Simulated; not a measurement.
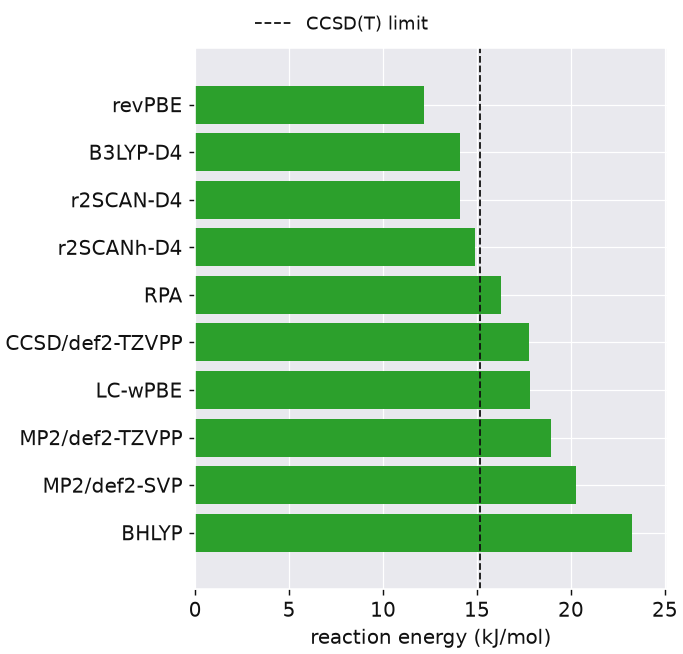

Electronic reaction energy of C₂H₇B (CBC) + CH₆SSi (CS[SiH3]) → C₂H₉BSSi (CB[SiH2]SC) + CH₄ (C) (SMILES in brackets) at several levels (functionals in def2-TZVPP unless a basis is named), isolated molecules at PBE0-D4 triple-zeta geometries, minima by their frequencies, no zero-point or thermal terms. The line is frozen-core CCSD(T) at the basis limit (MP2 extrapolated from triple and quadruple zeta, plus CCSD(T) less MP2 in a smaller set). RPA holds a correlation term that converges slowly with the basis, so part of the distance to the limit is basis error. No dispersion term is added to revPBE, LC-wPBE and BHLYP. The distance of CCSD/def2-TZVPP, MP2/def2-TZVPP and MP2/def2-SVP to the limit includes basis error.

Question: What do zero-point energy and temperature add?

Answer: Zero-point change 2.6 kJ/mol; at 298.15 K and 1 bar the CCSD(T) limit plus thermal terms gives an enthalpy of reaction of 20.6 and a free energy of 25.1 kJ/mol (harmonic PBE0-D4 modes, ideal gas).

Question: Which level comes closest to the line (CCSD(T) limit), and which misses most?

Answer: Closest r2SCANh-D4 (14.9 kJ/mol), against 15.2 kJ/mol; farthest BHLYP (23.2 kJ/mol).

Caveats: one conformer of each flexible molecule.
